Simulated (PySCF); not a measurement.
**C3H5NO (N-vinylformamide): levels of theory compared**

Aim: a comparison of 5 runs (HF/3-21G, HF/pcseg-1, B3LYP/6-31G*, PBE0/def2-SVP) of C3H5NO (N-vinylformamide). Input form: a Python script.

Program for the calculation: PySCF 2.14.0.

### 1 The molecule

The species is C3H5NO (10 atoms), meant as a singlet with charge 0. As SMILES, `C=CNC=O`. Geometry: relaxed at GFN2-xTB. This is one conformer, not always the lowest.

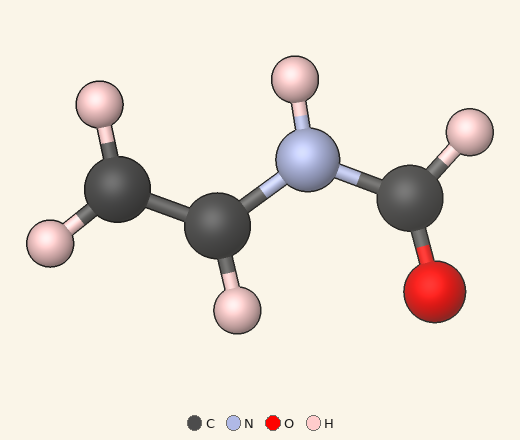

The structure, seen from a chosen angle (carbon dark grey, nitrogen light blue, oxygen red, hydrogen pink).

### 2 Energy and forces at HF/3-21G (run 1)

job.py reads:

```python
# n-vinylformamide
import pyscf.grad
from pyscf import gto, scf

molecule = gto.M(
    atom='''
C        0.151020       0.617860       1.705880
C       -0.239450      -0.085530       0.655450
N        0.251710       0.108980      -0.629520
C       -0.154410      -0.621300      -1.699300
O       -0.969990      -1.505010      -1.672110
H        0.887690       1.400240       1.628490
H       -0.256900       0.430800       2.680800
H       -0.975720      -0.873570       0.708890
H        0.944860       0.833410      -0.752740
H        0.361180      -0.305890      -2.625830
''',
    verbose=4,
    max_memory=1860,
    basis='3-21g',
    spin=0,
)

hf = scf.RHF(molecule)
hf.conv_tol = 1e-10
hf.kernel()
if not hf.converged:
    hf = hf.newton().run(hf.mo_coeff, hf.mo_occ)

e_final = hf.e_tot
print('E(%s) = %.9f' % ('HF', e_final))
grad = hf.Gradients().kernel()
dip = hf.dip_moment()
pop, q = hf.mulliken_pop()
```

Command:

```
$ OMP_NUM_THREADS=1 python job.py
```

The log of the run:

```text
PySCF version 2.14.0

[... 68 lines left out ...]
converged SCF energy = -244.437831907071
[... 12 lines left out ...]
Dipole moment(X, Y, Z, Debye):  2.33562,  2.59100,  0.14928
[... 66 lines left out ...]
charge of    9H =      0.19984
```

Run time: 1.9 s. Hardware: 1 thread of Intel Xeon at 2.70GHz, shared host; peak memory 0.13 GiB.

### 3 Energy and forces at HF/pcseg-1 (run 2)

input.py reads:

```python
from pyscf import gto, scf

mol = gto.Mole()
mol.atom = [
    ('C', (0.151020, 0.617860, 1.705880)),
    ('C', (-0.239450, -0.085530, 0.655450)),
    ('N', (0.251710, 0.108980, -0.629520)),
    ('C', (-0.154410, -0.621300, -1.699300)),
    ('O', (-0.969990, -1.505010, -1.672110)),
    ('H', (0.887690, 1.400240, 1.628490)),
    ('H', (-0.256900, 0.430800, 2.680800)),
    ('H', (-0.975720, -0.873570, 0.708890)),
    ('H', (0.944860, 0.833410, -0.752740)),
    ('H', (0.361180, -0.305890, -2.625830)),
]
mol.basis = 'pcseg-1'
mol.spin = 0
mol.verbose = 4
mol.max_memory = 1860
mol.build()

myscf = scf.RHF(mol)
myscf.conv_tol = 1e-10
myscf.kernel()
if not myscf.converged:
    myscf = myscf.newton().run(myscf.mo_coeff, myscf.mo_occ)

energy = myscf.e_tot
print('Final energy', energy)
grad = myscf.nuc_grad_method().kernel()
dip = myscf.dip_moment()
pop, q = myscf.mulliken_pop()
```

Command:

```
$ OMP_NUM_THREADS=1 python input.py
```

The log of the run:

```text
PySCF version 2.14.0

[... 68 lines left out ...]
converged SCF energy = -245.75124053138
Final energy -245.75124053138
[... 11 lines left out ...]
Dipole moment(X, Y, Z, Debye):  2.52948,  2.82850,  0.24647
[... 106 lines left out ...]
charge of    9H =      0.09983
```

Run time: 10 s. Hardware: 1 thread of Intel Xeon at 2.70GHz, shared host; peak memory 0.2 GiB.

Runs 3 to 4 aren't shown in full; the table further down has their settings and results.

### 4 Energy and gradient at PBE0/def2-SVP (run 5)

job.py reads:

```python
# n-vinylformamide
from pyscf import gto, dft

mol = gto.M(
    atom='''
C      0.151020     0.617860     1.705880
C     -0.239450    -0.085530     0.655450
N      0.251710     0.108980    -0.629520
C     -0.154410    -0.621300    -1.699300
O     -0.969990    -1.505010    -1.672110
H      0.887690     1.400240     1.628490
H     -0.256900     0.430800     2.680800
H     -0.975720    -0.873570     0.708890
H      0.944860     0.833410    -0.752740
H      0.361180    -0.305890    -2.625830
''',
    max_memory=1860,
    spin=0,
    basis='def2-svp',
    verbose=3,
    charge=0,
)

ks = dft.RKS(mol)
ks.xc = 'pbe0'
ks.grids.level = 5
ks.conv_tol = 1e-10
ks.kernel()
if not ks.converged:
    ks = ks.newton().run(ks.mo_coeff, ks.mo_occ)

energy = ks.e_tot
print('E(%s) = %.9f' % ('PBE0', energy))
grad = ks.nuc_grad_method().kernel()
ks.analyze()
```

Command:

```
$ OMP_NUM_THREADS=1 python job.py
```

The log of the run:

```text
converged SCF energy = -246.825543279969
[... 24 lines left out ...]
MO #15  energy= -0.439895814800966 occ= 2
[... 15 lines left out ...]
MO #31  energy= 0.395729115484204  occ= 0
[... 15 lines left out ...]
MO #47  energy= 0.870524689464963  occ= 0
[... 15 lines left out ...]
MO #63  energy= 1.69054277291456   occ= 0
[... 15 lines left out ...]
MO #79  energy= 2.40207523600755   occ= 0
[... 15 lines left out ...]
MO #95  energy= 3.6896922833124    occ= 0
[... 11 lines left out ...]
Dipole moment(X, Y, Z, Debye):  2.18987,  2.50864,  0.43626
```

Wall time 45 s (1 thread of Intel Xeon at 2.70GHz, shared host); peak memory 0.96 GiB.

### 5 Overview of the runs

```
run                               level  integration grid  Cartesian functions  energy (Eh)  dipole moment (D)  HOMO energy (eV)  LUMO energy (eV)  wall time
  1                            HF/3-21G                 –                   no  -244.437832               3.49             -9.08              4.37      1.9 s
  2                          HF/pcseg-1                 –                   no  -245.751241               3.80             -9.37              3.70       10 s
  3  B3LYP/6-31G* (spherical functions)                 5                   no  -247.280375               3.32             -6.33             -0.14       34 s
  4  B3LYP/6-31G* (Cartesian functions)                 5                  yes  -247.285365               3.32             -6.34             -0.14       36 s
  5                       PBE0/def2-SVP                 5                   no  -246.825543               3.36             -6.81             -0.20       45 s
```

### 6 What came out

```
                       quantity          value
            run 5: total energy  -246.82554 Eh
           run 5: dipole moment         3.36 D
             run 5: HOMO energy       -6.81 eV
             run 5: LUMO energy       -0.20 eV
           run 5: HOMO–LUMO gap        6.61 eV
run 5: largest force on an atom     0.655 eV/Å
```

The dipole moment (its size) runs from 3.32 D (B3LYP/6-31G*) to 3.80 D (HF/pcseg-1). The two ends differ in method and basis. The HOMO–LUMO gap runs from 6.20 eV (B3LYP/6-31G*) to 13.46 eV (HF/3-21G). Totals of different functionals can't be ranked against each other. All runs together took 2.1 min, the longest 45 s.
